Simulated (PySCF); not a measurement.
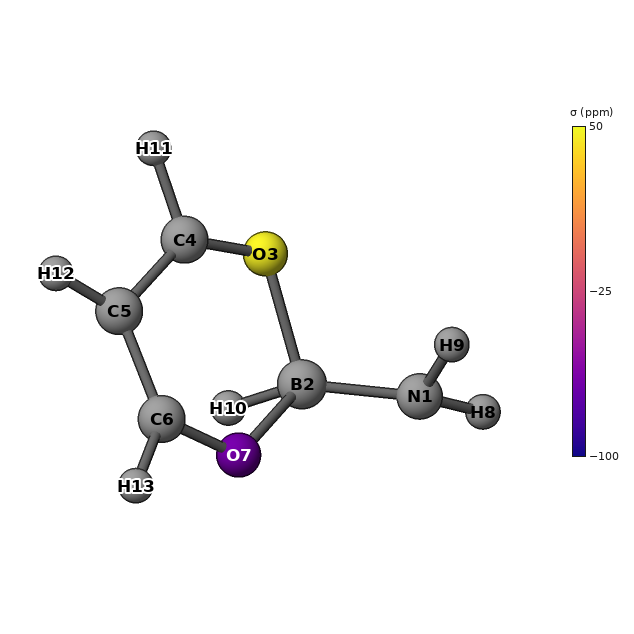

Atoms are coloured by their isotropic NMR shieldings (O only, the others grey). Geometry: a frame of a GFN2-xTB molecular-dynamics simulation, not a minimum. Level of theory: GIAO PBE0/pcSseg-1 NMR shielding, non-relativistic, gas phase (PySCF 2.14.0).

List the isotropic NMR shieldings of the O atoms.

```
atom  σ (ppm)
  O3     46.4
  O7    −65.5
```

The PBE0/pcSseg-1 NMR shielding run behind this (13 atoms in its input) took 33 s of wall time on one thread (processor not recorded).
